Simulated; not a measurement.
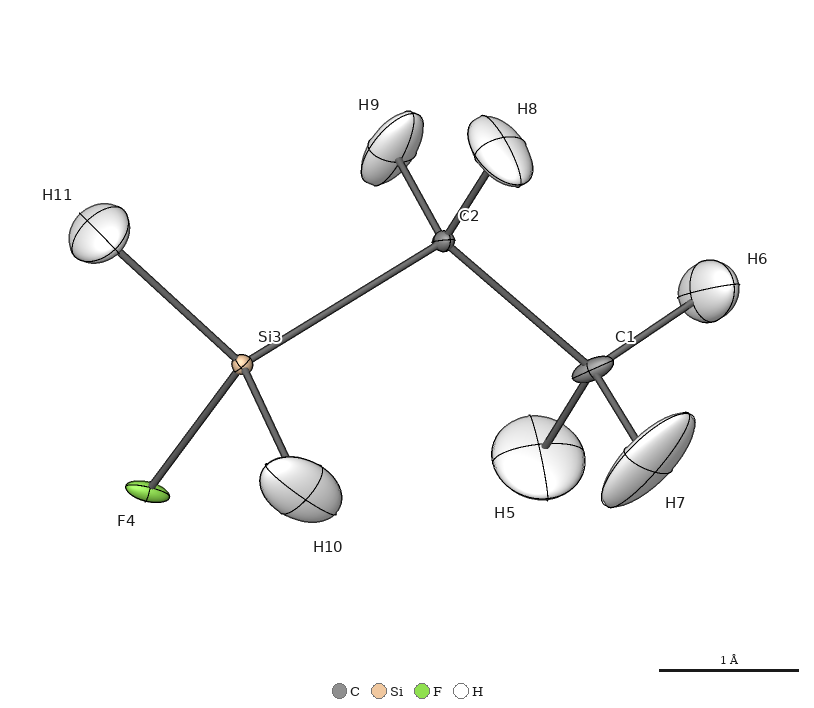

Displacement ellipsoids at the 50 % level, from the internal vibrations of the free molecule (harmonic, no overall translation or rotation; no half-axis is drawn under 0.075 Å). Vibrations computed with RKS PBE0-D4/def2-TZVP. Temperature: 200 K.

Question: Which atom moves most?

Answer: H7, with U_eq = 0.0433 Å².

Question: Does H7 move more along its bond or across it?

Answer: Across it: the root-mean-square amplitude is 0.089 Å along the bond and up to 0.315 Å across, since bending and torsion are softer than stretching.

Give the displacement parameters, one line for each set of equivalent atoms.

```json
{"atom": "C1", "U_eq (Å²)": "0.0054", "rms amplitudes (Å)": "0.027, 0.054, 0.112"}
{"atom": "C2", "U_eq (Å²)": "0.0033", "rms amplitudes (Å)": "0.038, 0.048, 0.079"}
{"atom": "Si3", "U_eq (Å²)": "0.0013", "rms amplitudes (Å)": "0.022, 0.030, 0.049"}
{"atom": "F4", "U_eq (Å²)": "0.0047", "rms amplitudes (Å)": "0.025, 0.047, 0.106"}
{"atom": "H5", "U_eq (Å²)": "0.0431", "rms amplitudes (Å)": "0.087, 0.215, 0.275"}
{"atom": "H6", "U_eq (Å²)": "0.0294", "rms amplitudes (Å)": "0.098, 0.144, 0.241"}
{"atom": "H7", "U_eq (Å²)": "0.0433", "rms amplitudes (Å)": "0.080, 0.155, 0.315"}
{"atom": "H8", "U_eq (Å²)": "0.0270", "rms amplitudes (Å)": "0.086, 0.131, 0.237"}
{"atom": "H9", "U_eq (Å²)": "0.0278", "rms amplitudes (Å)": "0.087, 0.129, 0.244"}
{"atom": "H10", "U_eq (Å²)": "0.0280", "rms amplitudes (Å)": "0.090, 0.148, 0.232"}
{"atom": "H11", "U_eq (Å²)": "0.0269", "rms amplitudes (Å)": "0.092, 0.157, 0.218"}
```

The PBE0-D4/def2-TZVP vibrational analysis behind this (11 atoms in its input) took 1.7 min (wall time) on one NVIDIA H100 GPU, with 2 threads of AMD EPYC 7R13. The command was `dft run in.yaml --threads 2 --pin off --events-out ev --progress --plain --max-ram 32768MiB --backend cuda --devices 0, --max-vram 18GiB`. The host and GPU were shared, and the program was a development build.
